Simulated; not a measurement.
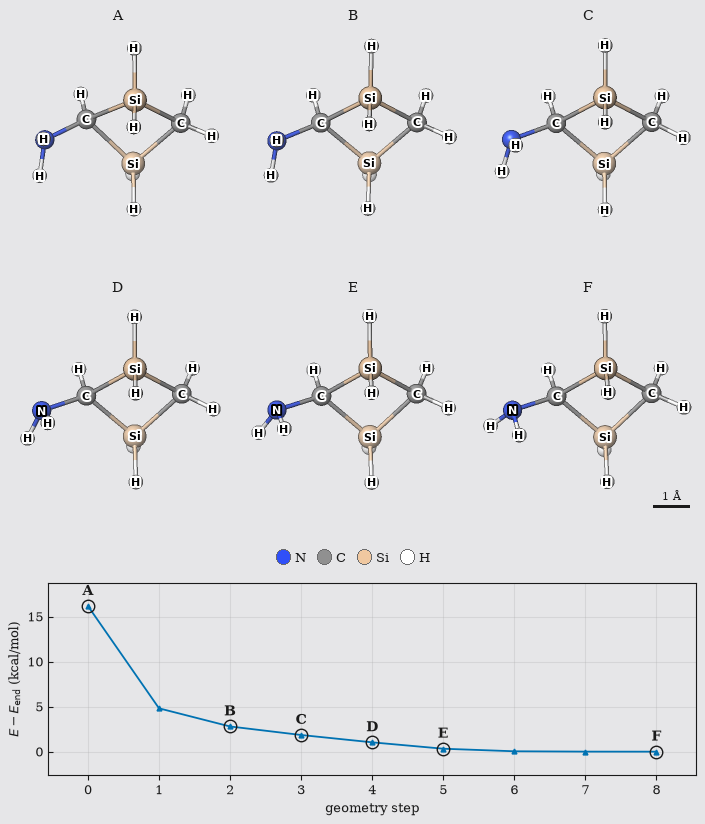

Frames of a relaxation of C$_{2}$H$_{9}$NSi$_{2}$, marked on the history of the run. Style: ball-and-stick. Shown from a free direction.

The run was meant to prepare an end point of a later path (inversion) calculation, from a guessed geometry; whether the relaxed structure still is that end point isn't judged here.

Method: RKS PBE-D4/def2-mTZVP. (no spin polarisation; force threshold 0.015 eV/Å; at most 40 steps)

**Describe the path.**

Over 8 geometry steps the energy falls by 16.2 kcal/mol. The largest force component goes from 3.3 to 0.012 eV/Å. An H atom moves most after the best rigid fit: 0.87 Å. By element the largest moves are H 0.87 Å, N 0.24 Å, C 0.20 Å, Si 0.13 Å. Near-neighbour distances that change, for instance: C–H 1.025 → 1.096 Å, H–N 1.086 → 1.024 Å, C–H 1.051 → 1.107 Å, C–Si 1.867 → 1.909 Å. Among the angles between lasting bonds that change: N–C–Si 115.1° → 127.4°, C–Si–H 110.8° → 118.5°, N–C–H 115.6° → 108.5°. Among other motions, torsion angles change about C–N by about 55°. Cost: 29 s on 2 threads of Intel(R) Xeon(R) Platinum 8259CL CPU @ 2.50GHz (Skylake/Cascade Lake), with other jobs on the host, peak memory 0.2 GiB. From step 0 to 2: a C atom moves most (0.12 Å), energy −13.4 kcal/mol. From step 2 to 3: an H atom moves most (0.20 Å), energy −0.95 kcal/mol. From step 3 to 4: an H atom moves most (0.20 Å), energy −0.81 kcal/mol. From step 4 to 5: an H atom moves most (0.20 Å), energy −0.71 kcal/mol. From step 5 to 8: H atoms move most (0.22 Å), energy −0.33 kcal/mol.
